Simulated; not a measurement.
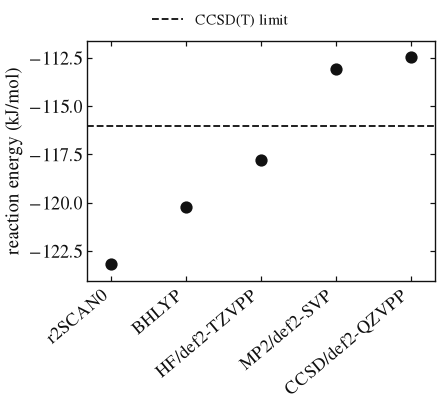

Electronic reaction energy of C₂H₆SSi (CC[Si]S) [singlet] + H₂S (S) → SiH₂S₂ (S[Si]S) [singlet] + C₂H₆ (CC) (SMILES in brackets) at several levels (functionals in def2-TZVPP unless a basis is named), isolated molecules at PBE0-D4 triple-zeta geometries, minima by their frequencies, no zero-point or thermal terms. The line is frozen-core CCSD(T) at the basis limit (scheme: direct). The distance of MP2/def2-SVP and CCSD/def2-QZVPP to the limit includes basis error.

Question: What do zero-point energy and temperature add?

Answer: Zero-point change 12.7 kJ/mol; at 298.15 K and 1 bar the CCSD(T) limit plus thermal terms gives an enthalpy of reaction of −106.0 and a free energy of −102.3 kJ/mol (harmonic PBE0-D4 modes, ideal gas).

Question: Which level comes closest to the line (CCSD(T) limit), and which misses most?

Answer: Closest HF/def2-TZVPP (−117.8 kJ/mol), against −116.0 kJ/mol; farthest r2SCAN0 (−123.2 kJ/mol).

Caveats: one conformer of each flexible molecule.
